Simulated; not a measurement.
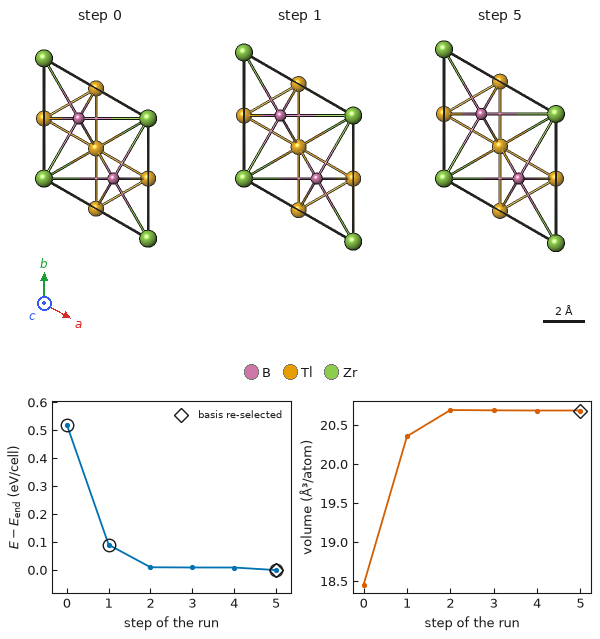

Frames of a relaxation of solid ZrTl₃B₂ (a generated structure, set up in P6/mmm), marked on the history of the run. A ball-and-stick model of the cell of the calculation, reduced to other axes, seen along the c axis. Lengths and directions refer to the drawn axes.

Computed with DFT, PAW plane waves, PBE.

The input:
```yaml
crystal:
  lattice:
    - [2.942717, 5.096933, 0.0]
    - [-2.942717, 5.096933, 0.0]
    - [0.0, 0.0, 3.691773]
  atoms:
    - { symbol: B, position: [0.3333, 0.3334, 0.0] }
    - { symbol: B, position: [0.6666, 0.6667, 0.0] }
    - { symbol: Tl, position: [0.5, 0.5, 0.5] }
    - { symbol: Tl, position: [0.5, 0.0, 0.5] }
    - { symbol: Tl, position: [0.0, 0.5, 0.5] }
    - { symbol: Zr, position: [0.0, 0.0, 0.0] }
  symmetry: { tolerance: 0.0003 }
kpoints:
  mp_grid: { grid: [4, 4, 5], shift: [0, 0, 0] }
magnetization:
  spin_polarized: false
scf:
  occupations: { method: gaussian, width: 0.01 }
hamiltonian:
  pseudopotentials: { kind: paw }
  xc: pbe
basis:
  ecutwfc: 420
output:
  forces: true
  stress: true
  eigenvalues: true
  write_density: true
  write_potential: true
  elf: true
  volumetric_format: npy
relax:
  max_steps: 40
  cell: {}
```

Command:
```bash
dft run input.yaml --threads 1 --pin off --max-ram 2560MiB --backend cpu --events-out ev --progress --plain --runs-dir out
```

Question: What happens along the run?

Answer: No atom moves by more than 0.005 Å relative to the cell. Cell: a = b 5.885 → 6.328 Å (+7.5 %), c 3.692 → 3.579 Å (−3.1 %). Volume +12.1 %. Among the contacts that change: B1–Zr6 3.398 → 3.654 Å, Tl3–Tl4 2.943 → 3.164 Å, Tl3–Zr6 3.474 → 3.635 Å, Zr6–Zr6 3.692 → 3.579 Å. Among the angles between lasting bonds that change: Tl3–B1–Tl3 94.7° → 88.8°, Tl3–B1–Tl4 71.8° → 76.4°, Tl3–B1–Tl4 140.4° → 138.1°. The space group stays P6/mmm (No. 191). Over 4 accepted moves (5 points after the start) the energy falls by 0.521 eV per cell of the calculation. All forces vanish by symmetry, so only the cell relaxes. The pressure goes from 8.68 to 0.03 GPa. At 1 point the geometry stayed and the basis and grid were re-selected for the new cell (energy shift of 9.1 meV per cell of the calculation at most each time). The run took roughly 8 core-seconds on a shared host. Energy changes below include the shifts from bases selected anew. From step 0 to 1: volume +10.3 %, energy −0.430 eV per cell of the calculation. From step 1 to 5: volume +1.6 %, energy −90.7 meV per cell of the calculation.

```tsv
step	E − E(0), meV/atom	pressure, GPa	volume, Å³/atom	note
0	0.00	8.68	18.457	
1	-71.70	0.76	20.357	
2	-85.15	0.04	20.693	
3	-85.27	-0.03	20.690	
4	-85.29	0.00	20.688	
5	-86.81	0.03	20.688	same geometry, new basis
```
